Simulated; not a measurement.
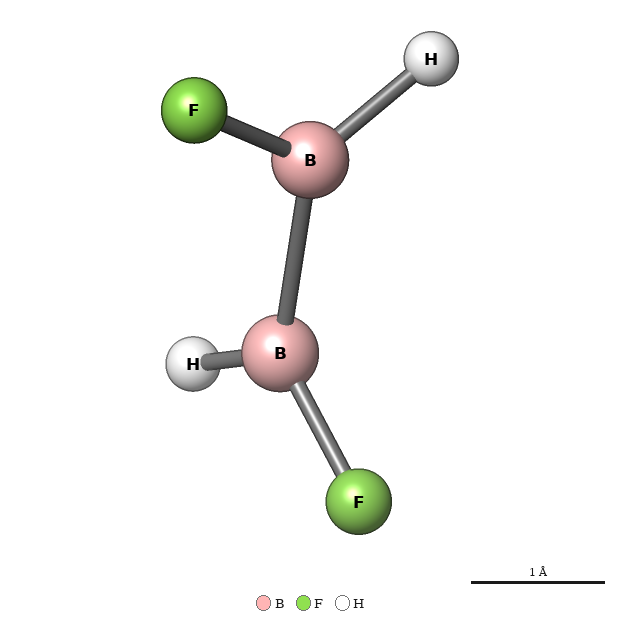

Figure made from data computed with an electronic-structure code.

Description:

The molecule is B₂F₂H₂. The point group is C2. Coordination: 2 B trigonal planar.

Timing: the PBE-D4/def2-TZVPP run behind this (6 atoms in its input) took 1.2 s on 2 threads of Arm Neoverse V2. The host was shared, and the program was a development build.
